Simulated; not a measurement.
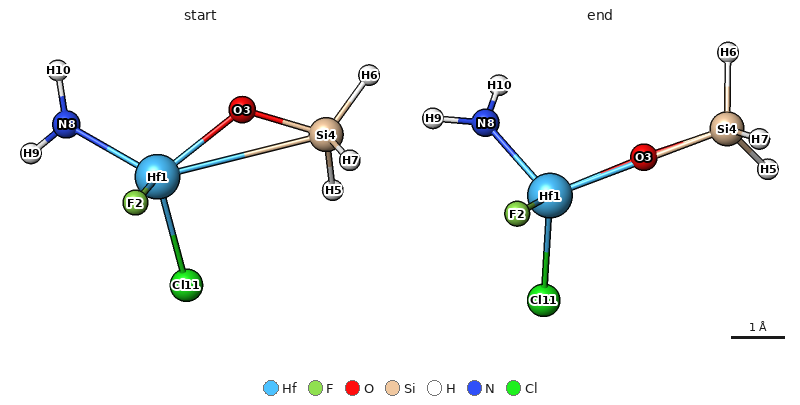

The structure of HfSiNH$_{5}$OClF before (left) and after (right) a relaxation, at one scale.

Style: ball-and-stick. Shown face on.

The run prepares the start of a later molecular dynamics calculation, from a guessed geometry.

All numbers below come from RKS PBE/def2-SVP.

Input file:
```yaml
crystal:
  periodic: [false, false, false]
  atoms:
    - { symbol: Hf, position_ang: [0.0, 0.0, 0.0] }
    - { symbol: F, position_ang: [0.0, 0.0, 1.98] }
    - { symbol: O, position_ang: [1.952, 0.0, -0.6893] }
    - { symbol: Si, position_ang: [2.8584, -1.3762, -1.0165] }
    - { symbol: H, position_ang: [2.0275, -2.3521, -1.7156] }
    - { symbol: H, position_ang: [3.9996, -1.0202, -1.8547] }
    - { symbol: H, position_ang: [3.3369, -1.9538, 0.2361] }
    - { symbol: "N", position_ang: [-1.0409, 1.8034, -0.7359] }
    - { symbol: H, position_ang: [-2.061, 1.7482, -1.0186] }
    - { symbol: H, position_ang: [-0.5204, 2.7241, -0.8065] }
    - { symbol: Cl, position_ang: [-1.1869, -2.0563, -0.8392] }
basis:
  gaussian: { orbitals: def2-SVP }
hamiltonian:
  xc: pbe
relax:
  f_tol: 0.02
  max_steps: 40
```

Launched with:
```bash
dft run input.yaml --threads 4 --pin off --max-ram 5120MiB --backend cpu --events-out ev --progress --plain --runs-dir out
```

Q: Summarise the run.

A: Over 14 accepted moves (15 points after the start) the energy falls by 23.8 kcal/mol. Largest force component: 2.5 eV/Å at the start, 0.0023 eV/Å at the end. The line search rejected the trial step at point 8 of the run, counted from 0. The forces were under the threshold at step 11 (counted from 0), but the run went on from there. H10 moves most after the best rigid fit: 1.13 Å. Largest moves by element: H 1.13 Å, O 0.92 Å, Cl 0.87 Å, F 0.42 Å, Hf 0.39 Å, N 0.38 Å. Near-neighbour distances that change, for instance: Hf1–Si4 3.331 → 3.626 Å, Hf1–N8 2.208 → 2.026 Å, Hf1–Cl11 2.518 → 2.386 Å, Hf1–O3 2.070 → 1.945 Å. Among the angles between lasting bonds that change: Hf1–O3–Si4 125.0° → 176.0°, H9–N8–H10 120.0° → 108.2°, Hf1–N8–H10 120.0° → 126.4°. Among other motions, groups turn about Hf1–N8 by about 65°. The run took 31 s on 4 threads of Intel(R) Xeon(R) CPU @ 2.60GHz (Ice Lake), with other jobs on the host, peak memory 0.26 GiB.
